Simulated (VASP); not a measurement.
**Gap, carriers and strain in AsN**

Aim: the gap of AsN, the masses at its band edges and their response to strain. The cell is generated by rule, not measured, and may not be a known phase.

Method: LDA; plane waves and PAW (As, N), in the first sound run; inputs show where later runs differ, in VASP 6.6.1.

The structure was built from a prototype and need not be the compound's stable phase.

## Step 1: The starting structure

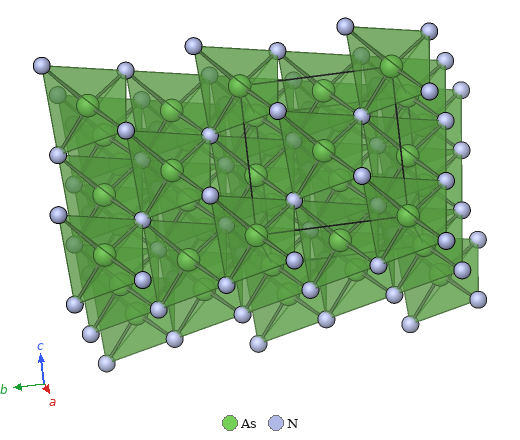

The cell as given, from a free direction (arsenic green, nitrogen light blue). 2×2×1 cells are drawn. This picture shows the conventional cell, with its axes. Some periodic images of atoms are drawn too.

As a file:

```cif
data_structure
_symmetry_space_group_name_H-M 'P 1'
_symmetry_Int_Tables_number 1
_cell_length_a 3.1517
_cell_length_b 3.1517
_cell_length_c 3.1517
_cell_angle_alpha 60.000
_cell_angle_beta 60.000
_cell_angle_gamma 60.000
_cell_volume 22.14
loop_
_atom_site_label
_atom_site_type_symbol
_atom_site_fract_x
_atom_site_fract_y
_atom_site_fract_z
_atom_site_occupancy
As1 As 0.00000 0.00000 0.00000 1
N2 N 0.25000 0.25000 0.25000 1
```

## Step 2: Relaxation of the atoms

The cell is kept as given; the atoms are relaxed first, so that no residual force shifts the band edges.

File INCAR:

```
SYSTEM = AsN
PREC = Accurate
ENCUT = 520
EDIFF = 1E-06
NELM = 100
ISMEAR = 0
SIGMA = 0.02
LREAL = .FALSE.
ALGO = Normal
GGA = CA
NBANDS = 11
LORBIT = 11
LWAVE = .FALSE.
LCHARG = .FALSE.
KPAR = 4
IBRION = 2
NSW = 40
ISIF = 2
EDIFFG = -0.005
```

File POSCAR:

```
AsN
1.0
    0.0000000000      2.2285700000      2.2285700000
    2.2285700000      0.0000000000      2.2285700000
    2.2285700000      2.2285700000      0.0000000000
As N
1 1
Direct
    0.0000000000      0.0000000000      0.0000000000
    0.2500000000      0.2500000000      0.2500000000
```

File KPOINTS:

```
Automatic mesh
0
Gamma
10 10 10
0 0 0
```

Potentials, in the order of the species: As and N (LDA family, release 64).

The run is started by

```bash
> mpirun -np 4 vasp_std
```

What it wrote:

```text
[banner, memory and clock lines left out]
running    4 mpi-ranks, on    1 nodes
 distrk:  each k-point on    1 cores,    4 groups
 distr:  one band on    1 cores,    1 groups

 POSCAR found type information on POSCAR AsN
 POSCAR found :  2 types and       2 ions
 LDA part: xc-table for (Slater(with rela. corr.)+CA(PZ))
 , standard interpolation
 POSCAR, INCAR and KPOINTS ok, starting setup
 FFT: planning ... GRIDC
 FFT: planning ... GRID_SOFT
 FFT: planning ... GRID
 WAVECAR not read
 entering main loop
       N       E                     dE             d eps       ncg     rms          rms(c)
DAV:   1     0.220872408369E+02    0.22087E+02   -0.55102E+03  1034   0.839E+02
DAV:   2    -0.119049835349E+02   -0.33992E+02   -0.32819E+02  1297   0.156E+02
DAV:   3    -0.129059696259E+02   -0.10010E+01   -0.99384E+00  1262   0.243E+01
DAV:   4    -0.129088226547E+02   -0.28530E-02   -0.28528E-02  1136   0.155E+00
DAV:   5    -0.129088308286E+02   -0.81739E-05   -0.81733E-05  1208   0.774E-02    0.115E+01
DAV:   6    -0.114954428415E+02    0.14134E+01   -0.12401E+01  1088   0.188E+01    0.529E+00
DAV:   7    -0.114305937749E+02    0.64849E-01   -0.45922E-01  1085   0.454E+00    0.352E+00
DAV:   8    -0.114182762696E+02    0.12318E-01   -0.54235E-02  1106   0.189E+00    0.545E-01
DAV:   9    -0.114158463880E+02    0.24299E-02   -0.93801E-03  1133   0.596E-01    0.110E-01
DAV:  10    -0.114158045767E+02    0.41811E-04   -0.60016E-04  1154   0.174E-01    0.230E-02
DAV:  11    -0.114158042746E+02    0.30209E-06   -0.72267E-06  1186   0.235E-02
   1 F= -.11415804E+02 E0= -.11415575E+02  d E =-.114158E+02
 curvature:   0.00 expect dE= 0.000E+00 dE for cont linesearch  0.000E+00
 trial: gam= 0.00000 g(F)=  0.311E-47 g(S)=  0.000E+00 ort = 0.000E+00 (trialstep = 0.100E+01)
 search vector abs. value=  0.100E-09
 reached required accuracy - stopping structural energy minimisation
```

The job ended after 3.8 s (4 MPI ranks of AMD EPYC 7R43, shared host; peak memory 0.4 GiB).

Lines that name or quote the potential files are left out of all logs, and their timing lines are given in words.

Parts of OUTCAR (step 2):

```text
ion  position               nearest neighbor table
   1  0.000  0.000  0.000-   2 1.93   2 1.93   2 1.93   2 1.93
   2  0.250  0.250  0.250-   1 1.93   1 1.93   1 1.93   1 1.93

  LATTYP: Found a face centered cubic cell.
 ALAT       =     4.4571400000

 Subroutine GETGRP returns: Found 24 space group operations
 (whereof 24 operations were pure point group operations)

The static configuration has the point symmetry T_d .

 Found     47 irreducible k-points:

   k-points           NKPTS =     47   k-points in BZ     NKDIM =     47   number of bands    NBANDS=     11

   dimension x,y,z NGX =    24 NGY =   24 NGZ =   24
   dimension x,y,z NGXF=    48 NGYF=   48 NGZF=   48

   ENCUT  =  520.0 eV  38.22 Ry    6.18 a.u.   5.86  5.86  5.86*2*pi/ulx,y,z

   NELECT =      10.0000    total number of electrons

 k-points in reciprocal lattice and weights: Automatic mesh
   0.00000000  0.00000000  0.00000000       0.001
   0.10000000  0.00000000  0.00000000       0.008
   0.20000000  0.00000000  0.00000000       0.008
   0.30000000  0.00000000  0.00000000       0.008
   0.40000000  0.00000000  0.00000000       0.008
   0.50000000  0.00000000  0.00000000       0.004
   0.10000000  0.10000000  0.00000000       0.006
   0.20000000  0.10000000  0.00000000       0.024
   0.30000000  0.10000000  0.00000000       0.024
[...]
-0.30000000  0.40000000  0.20000000       0.024
  -0.30000000  0.50000000  0.20000000       0.012

 average (electrostatic) potential at core
       1 -50.3266       2 -61.1505

 E-fermi :   9.5983

 k-point     1 :       0.0000    0.0000    0.0000
  band No.  band energies     occupation
      1     -11.9083      2.00000
      2       4.5383      2.00000
      3       4.5383      2.00000
      4       4.5383      2.00000
      5       5.3677      2.00000
      6      11.8036      0.00000
      7      11.8036      0.00000
      8      11.8036      0.00000
      9      19.2218      0.00000
     10      22.9878      0.00000
    ...

 k-point     2 :       0.1000    0.0000    0.0000
  band No.  band energies     occupation
      1     -11.7350      2.00000
      2       2.8806      2.00000
      3       4.3935      2.00000
      4       4.3935      2.00000
      5       6.5487      2.00000
      6      11.6596      0.00000
      7      12.0231      0.00000
      8      12.0231      0.00000
      9      20.0495      0.00000
     10      21.5126      0.00000
    ...

 k-point     3 :       0.2000    0.0000    0.0000
  band No.  band energies     occupation
      1     -11.2287      2.00000
      2       0.6705      2.00000
      3       4.0551      2.00000
      4       4.0551      2.00000
      5       7.2651      2.00000
      6      11.8538      0.00000
      7      12.4709      0.00000
      8      12.4709      0.00000
      9      20.5242      0.00000
     10      20.6752      0.00000
    ...

  Total        7.3350858      7.3350858      7.3350858      0.0000000      0.0000000     -0.0000000
  in kB      530.8929320    530.8929320    530.8929320      0.0000000      0.0000000     -0.0000000
  external PRESSURE =     530.8929320 kB  Pullay stress =       0.0000000 kB

  energy-cutoff  :      520.00
  volume of cell :       22.14
      direct lattice vectors                 reciprocal lattice vectors
     0.000000000  2.228570000  2.228570000    -0.224359118  0.224359118  0.224359118
     2.228570000  0.000000000  2.228570000     0.224359118 -0.224359118  0.224359118
     2.228570000  2.228570000  0.000000000     0.224359118  0.224359118 -0.224359118

 POSITION                                       TOTAL-FORCE (eV/Angst)
 -----------------------------------------------------------------------------------
      0.00000      0.00000      0.00000         0.000000      0.000000      0.000000
      1.11428      1.11428      1.11428        -0.000000     -0.000000     -0.000000
 -----------------------------------------------------------------------------------
    total drift:                                0.000000      0.000000     -0.000000

  FREE ENERGIE OF THE ION-ELECTRON SYSTEM (eV)
  ---------------------------------------------------
  free  energy   TOTEN  =       -11.4158042746 eV

  energy  without entropy=      -11.4153465381  energy(sigma->0) =      -11.41557541

 reached required accuracy - stopping structural energy minimisation

 total charge
# of ion       s       p       d       tot
------------------------------------------
    1        1.348   1.291   0.211   2.850
    2        1.371   2.360   0.000   3.731
--------------------------------------------------
tot          2.719   3.651   0.211   6.581

[... 3 further parts left out ...]
```

The run keeps the 24 symmetry operations of its start, so it cannot find a distortion of lower symmetry.

The forces vanish from the start, and no atom moves.

Numbers from this step:

| Item | Value |
| --- | --- |
| SCF cycles | 11 |
| electrons | 10 |
| bands | 11 |
| irreducible k-points | 47 |
| symmetry operations | 24 |
| free energy (TOTEN) | -11.42 eV |
| energy at zero smearing | -11.42 eV |
| Fermi energy | 9.598 eV |
| pressure | 53.09 GPa |
| metallic | yes |

## Step 3: Bands on a dense mesh

A dense even mesh and a path are solved together, since either alone can miss a band edge.

INCAR: that of step 2 with these lines changed.

```diff
@@ -10,3 +10,3 @@
 GGA = CA
-NBANDS = 11
+NBANDS = 17
 LORBIT = 11
@@ -15,5 +15,2 @@
 KPAR = 4
-IBRION = 2
-NSW = 40
 ISIF = 2
-EDIFFG = -0.005
```

POSCAR is that of step 2.

File KPOINTS:

```
Automatic mesh
0
Gamma
16 16 16
0 0 0
```

File KPOINTS_OPT:

```
Line mode
24
Line-mode
Reciprocal
  0.00000000   0.00000000   0.00000000 GAMMA
  0.50000000   0.00000000   0.50000000 X

  0.50000000   0.00000000   0.50000000 X
  0.50000000   0.25000000   0.75000000 W

  0.50000000   0.25000000   0.75000000 W
  0.37500000   0.37500000   0.75000000 K

  0.37500000   0.37500000   0.75000000 K
  0.00000000   0.00000000   0.00000000 GAMMA

  0.00000000   0.00000000   0.00000000 GAMMA
  0.50000000   0.50000000   0.50000000 L

  0.50000000   0.50000000   0.50000000 L
  0.62500000   0.25000000   0.62500000 U

  0.62500000   0.25000000   0.62500000 U
  0.50000000   0.25000000   0.75000000 W

  0.50000000   0.25000000   0.75000000 W
  0.50000000   0.50000000   0.50000000 L

  0.50000000   0.50000000   0.50000000 L
  0.37500000   0.37500000   0.75000000 K

  0.62500000   0.25000000   0.62500000 U
  0.50000000   0.00000000   0.50000000 X
```

The run is started by

```bash
> mpirun -np 4 vasp_std
```

What it wrote:

```text
[... set-up lines as in an earlier step ...]
 entering main loop
       N       E                     dE             d eps       ncg     rms          rms(c)
DAV:   1     0.219785068406E+02    0.21979E+02   -0.49923E+03  4938   0.537E+02
DAV:   2    -0.120175488701E+02   -0.33996E+02   -0.32473E+02  6694   0.124E+02
DAV:   3    -0.128990701228E+02   -0.88152E+00   -0.87620E+00  5673   0.160E+01
DAV:   4    -0.129006165975E+02   -0.15465E-02   -0.15464E-02  6282   0.829E-01
DAV:   5    -0.129006190809E+02   -0.24834E-05   -0.24841E-05  5741   0.306E-02    0.115E+01
DAV:   6    -0.114939283602E+02    0.14067E+01   -0.11015E+01  5215   0.122E+01    0.521E+00
DAV:   7    -0.114315108839E+02    0.62417E-01   -0.39380E-01  5188   0.286E+00    0.356E+00
DAV:   8    -0.114192926062E+02    0.12218E-01   -0.48563E-02  5849   0.127E+00    0.693E-01
DAV:   9    -0.114163625506E+02    0.29301E-02   -0.10146E-02  5289   0.436E-01    0.109E-01
DAV:  10    -0.114163462582E+02    0.16292E-04   -0.45244E-04  6438   0.118E-01    0.373E-02
DAV:  11    -0.114163444571E+02    0.18011E-05   -0.84403E-06  5536   0.163E-02    0.450E-03
DAV:  12    -0.114163444125E+02    0.44634E-07   -0.16088E-07  2970   0.223E-03
   1 F= -.11416344E+02 E0= -.11416215E+02  d E =-.259570E-03
 Start KPOINTS_OPT (optional k-point list driver)
k-point batch [1-145\240]
       N       E                     dE             ncg
DAV:   1     0.523312508321E+04   -0.43387E+05     4946
DAV:   2     0.481781242548E+03   -0.47513E+04     6450
DAV:   3     0.353448200043E+03   -0.12833E+03     5771
DAV:   4     0.353242103787E+03   -0.20610E+00     6394
DAV:   5     0.353241856021E+03   -0.24777E-03     5866
DAV:   6     0.353241855564E+03   -0.45671E-06     5120
k-point batch [146-240\240]
       N       E                     dE             ncg
DAV:   1     0.179374648570E+05   -0.39545E+05     3262
DAV:   2     0.149233336471E+05   -0.30141E+04     4259
DAV:   3     0.148482888173E+05   -0.75045E+02     3946
DAV:   4     0.148481656768E+05   -0.12314E+00     4147
DAV:   5     0.148481655008E+05   -0.17598E-03     4086
DAV:   6     0.148481655004E+05   -0.36313E-06     3384
```

Run time: 22 s. Hardware: 4 MPI ranks; peak memory 0.65 GiB.

Parts of OUTCAR (step 3):

```text
The static configuration has the point symmetry T_d .

 Found    145 irreducible k-points:

   k-points           NKPTS =    145   k-points in BZ     NKDIM =    145   number of bands    NBANDS=     17

   NELECT =      10.0000    total number of electrons

 E-fermi :   9.6936

 k-point     1 :       0.0000    0.0000    0.0000
  band No.  band energies     occupation
      1     -11.9031      2.00000
      2       4.5468      2.00000
      3       4.5468      2.00000
      4       4.5468      2.00000
      5       5.3742      2.00000
      6      11.8058      0.00000
      7      11.8058      0.00000
      8      11.8058      0.00000
      9      19.2225      0.00000
     10      22.9894      0.00000
    ...

 k-point     2 :       0.0625    0.0000    0.0000
  band No.  band energies     occupation
      1     -11.8351      2.00000
      2       3.6593      2.00000
      3       4.4878      2.00000
      4       4.4878      2.00000
      5       6.0781      2.00000
      6      11.7294      0.00000
      7      11.8965      0.00000
      8      11.8965      0.00000
      9      19.5833      0.00000
     10      22.0609      0.00000
    ...

  Total        7.4214839      7.4214839      7.4214839      0.0000000      0.0000000     -0.0000000
  in kB      537.1461835    537.1461835    537.1461835      0.0000000      0.0000000     -0.0000000
  external PRESSURE =     537.1461835 kB  Pullay stress =       0.0000000 kB

 POSITION                                       TOTAL-FORCE (eV/Angst)
 -----------------------------------------------------------------------------------
      0.00000      0.00000      0.00000         0.000000      0.000000      0.000000
      1.11428      1.11428      1.11428        -0.000000     -0.000000     -0.000000
 -----------------------------------------------------------------------------------
    total drift:                               -0.000000     -0.000000     -0.000000

  FREE ENERGIE OF THE ION-ELECTRON SYSTEM (eV)
  ---------------------------------------------------
  free  energy   TOTEN  =       -11.4163444125 eV

  energy  without entropy=      -11.4160848426  energy(sigma->0) =      -11.41621463

 total charge
# of ion       s       p       d       tot
------------------------------------------
    1        1.349   1.291   0.211   2.851
    2        1.374   2.358   0.000   3.732
--------------------------------------------------
tot          2.723   3.649   0.211   6.583

[... 6 parts as in an earlier step ...]

[... 6 further parts left out ...]
```

Numbers from this step:

| Property | Result |
| --- | --- |
| SCF cycles | 12 |
| bands | 17 |
| irreducible k-points | 145 |
| Fermi energy | 9.694 eV |
| pressure | 53.71 GPa |

Electronic bands along the path, in eV, zero at the Fermi level; # counts the bands kept:

| point | #1 | #2 | #3 | #4 | #5 | #6 | #7 | #8 |
| --- | --- | --- | --- | --- | --- | --- | --- | --- |
| Γ | -5.15 | -5.15 | -5.15 | -4.32 | 2.11 | 2.11 | 2.11 | 9.53 |
| X | -13.90 | -8.21 | -8.21 | -2.61 | -0.91 | 7.22 | 7.34 | 7.34 |
| W | -13.60 | -9.29 | -9.24 | 1.06 | 1.39 | 3.33 | 6.33 | 7.50 |
| K | -13.61 | -9.85 | -7.67 | -1.32 | 1.44 | 5.72 | 6.09 | 7.18 |
| Γ | -5.15 | -5.15 | -5.15 | -4.32 | 2.11 | 2.11 | 2.11 | 9.53 |
| L | -13.74 | -6.33 | -6.33 | -2.67 | 3.07 | 3.07 | 4.07 | 10.17 |
| U | -13.61 | -9.85 | -7.67 | -1.32 | 1.44 | 5.72 | 6.09 | 7.18 |
| W | -13.60 | -9.29 | -9.24 | 1.06 | 1.39 | 3.33 | 6.33 | 7.50 |
| L | -13.74 | -6.33 | -6.33 | -2.67 | 3.07 | 3.07 | 4.07 | 10.17 |
| K | -13.61 | -9.85 | -7.67 | -1.32 | 1.44 | 5.72 | 6.09 | 7.18 |
| jump to U | -13.61 | -9.85 | -7.67 | -1.32 | 1.44 | 5.72 | 6.09 | 7.18 |
| X | -13.90 | -8.21 | -8.21 | -2.61 | -0.91 | 7.22 | 7.34 | 7.34 |

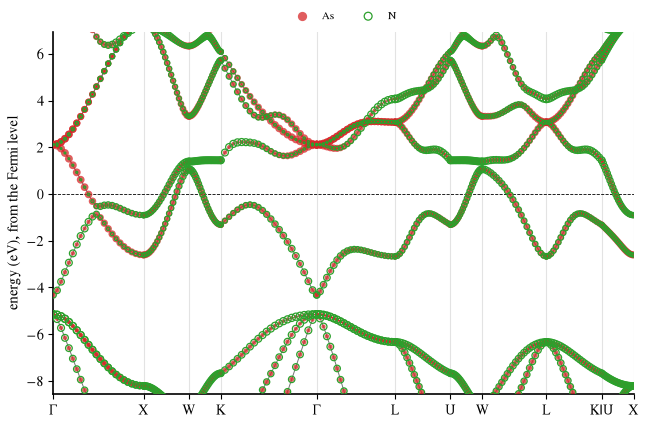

Electronic bands along the path; dots are coloured as in the legend, and their area grows with the weight.

Of the bands kept, 2 cross the Fermi level on this path.

(Part 1 of 2 ends here.)

[Lines on the potential files, build, host, timing and source positions are cut from VASP's logs without a mark.]

[Logs are printed without paths, hosts, clocks, repeated set-up lines and the standing remarks that a program may print on its own settings, such as how far it seeks lower states.]

[Hosts, paths, dates, database ids (printed as entryN), source tags and the programs' standing remarks are cut or masked in the printed files.]

[In band tables of VASP the shares of atoms and orbitals are scaled to a sum of 1 inside the atoms' spheres.]
